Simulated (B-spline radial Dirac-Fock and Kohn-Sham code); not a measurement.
Atomic Mc. The calculation used Dirac partial waves in the static Dirac–Fock field, no polarisation or annihilation (a radial B-spline solver).

Predict the main features of the following plot. Integrated elastic and transport cross sections for positrons against energy.

The elastic and first transport cross sections are 16.3 and 2.15 bohr² at 450 eV, 3.05 and 0.0558 bohr² at 19.1 keV and 1.12 and 0.00464 bohr² at 118 keV. Their ratio rises overall from 7.6 to 240 as the scattering turns forward.

The computed plot:

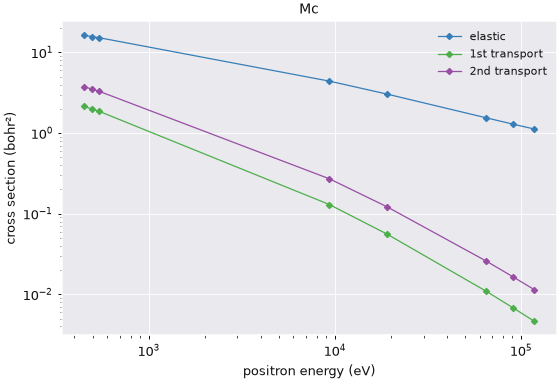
